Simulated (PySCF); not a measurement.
Run report: C4HN3, excited-state calculation

- system: C4HN3
- method: TDDFT CAM-B3LYP/def2-SVPD, vertical, IEF-PCM water (non-equilibrium linear response), core orbitals frozen in the response (PySCF 2.14.0)

The geometry comes from this level: PBE0-D3(BJ)/def2-SVP. It belongs to a series of runs on one base structure; here: solvent water.

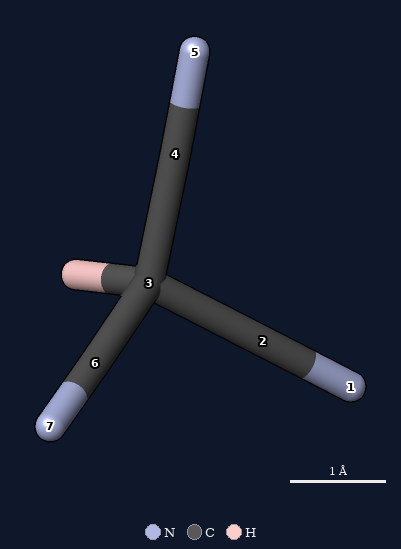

*The structure (stick view, seen at a tilt; atoms are numbered from 1 in the order of the input).*

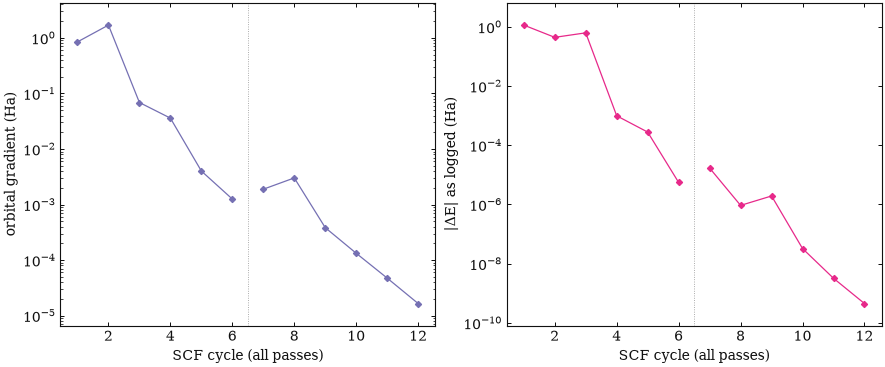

*Convergence of the self-consistent field: orbital gradient and size of the energy change against the SCF cycle. The dotted line marks the change from a coarse to the final integration grid.*

The first 6 cycles use a coarse grid, the final grid takes over at cycle 7, and the field converges after 12 cycles in all.

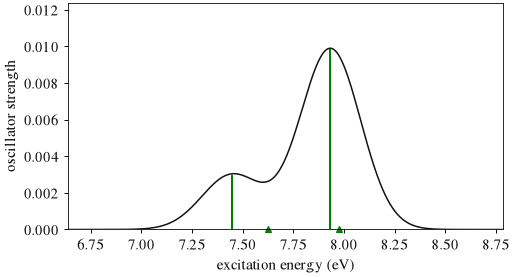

*Computed excitations as sticks (degenerate states added up, dark ones marked on the axis), with a Gaussian envelope of 0.35 eV full width at half maximum, scaled to the tallest.*

Of the 6 states the lowest lies at 7.45 eV (f = 0.002); the strongest line is at 7.93 eV, or 156 nm (f = 0.010, summed over 2 states that lie within 0.004 eV).

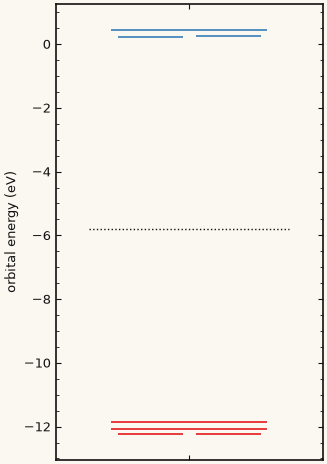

*Orbital energies near the frontier; the dotted line parts filled from empty levels, and levels within 0.02 eV of each other stand side by side.*

Highest filled −11.86 eV, lowest empty 0.24 eV, 12.10 eV apart.

The input and output of the run follow.

The input:
```
{"job": {"kind": "uv", "xc": "CAM-B3LYP", "basis": "def2-SVPD", "solvent": "water", "nstates": 6, "ntriplets": 0}, "charge": 0, "multiplicity": 1}
N     -1.376825    -2.093528    -0.540400
C     -0.632369    -1.312246    -0.130590
C      0.310792    -0.328131     0.421651
C     -0.217138     1.040830     0.315725
N     -0.630899     2.116957     0.257395
C      1.637455    -0.441119    -0.203963
N      2.688065    -0.533238    -0.673467
H      0.431964    -0.553915     1.499022
```

The first line tells a small driver script what to run in PySCF; the rest is the geometry in Å.

Run as:
```bash
OMP_NUM_THREADS=1 python <driver script> task.json out
```

What the program printed:
```
coarse grid: 8152 points
cycle   1  E = -316.5894011092  dE =  1.144e+00  |g| = 8.466e-01  |ddm| = 4.323e+00
cycle   2  E = -316.1483417189  dE =  4.411e-01  |g| = 1.699e+00  |ddm| = 2.674e+00
cycle   3  E = -316.7744615326  dE = -6.261e-01  |g| = 6.865e-02  |ddm| = 1.819e+00
cycle   4  E = -316.7754478305  dE = -9.863e-04  |g| = 3.594e-02  |ddm| = 2.316e-01
cycle   5  E = -316.7757257695  dE = -2.779e-04  |g| = 4.012e-03  |ddm| = 8.931e-02
cycle   6  E = -316.7757312980  dE = -5.529e-06  |g| = 1.255e-03  |ddm| = 1.621e-02
final grid: 83184 points
cycle   7  E = -316.8293824715  dE = -1.693e-05  |g| = 1.887e-03  |ddm| = 5.035e-02
cycle   8  E = -316.8293815437  dE =  9.278e-07  |g| = 3.014e-03  |ddm| = 7.185e-03
cycle   9  E = -316.8293834756  dE = -1.932e-06  |g| = 3.837e-04  |ddm| = 3.175e-03
cycle  10  E = -316.8293835080  dE = -3.232e-08  |g| = 1.326e-04  |ddm| = 8.010e-04
cycle  11  E = -316.8293835112  dE = -3.200e-09  |g| = 4.737e-05  |ddm| = 3.764e-04
cycle  12  E = -316.8293835116  dE = -4.485e-10  |g| = 1.651e-05  |ddm| = 7.042e-05
converged SCF energy = -316.8293835116

Static polarisability (au): isotropic 70.144, principal 53.610 78.339 78.483

Singlet excitations
state   eV       nm        f      main configurations
  1   7.4478    166.5   0.00151   H->L 0.52, H-2->L 0.12, H-3->L+1 0.12
  2   7.4492    166.4   0.00149   H->L+1 0.52, H-3->L 0.12, H-2->L+1 0.12
  3   7.6277    162.5   0.00000   H-2->L 0.21, H-3->L+1 0.21, H-4->L 0.14
  4   7.9327    156.3   0.00495   H-1->L 0.35, H->L+5 0.11, H-4->L+2 0.08
  5   7.9344    156.3   0.00495   H-1->L+1 0.35, H->L+4 0.11, H-5->L+2 0.08
  6   7.9754    155.5   0.00000   H-1->L+2 0.45, H-3->L+1 0.09, H-2->L 0.09
```

Summary:

| quantity | value |
| --- | --- |
| outcome | converged |
| total energy | −316.829384 hartree |
| HOMO | −11.86 eV |
| LUMO | 0.24 eV |
| dipole moment | 3.78 D |
| mean polarisability | 70.14 a.u. |
| lowest excitation | 7.45 eV |
| hardware | 1 CPU thread, shared host |
| wall time | 11 s |
| peak memory | 0.7 GiB |

Hardware used: one thread of AMD EPYC 7B13. The machine was shared with other jobs.
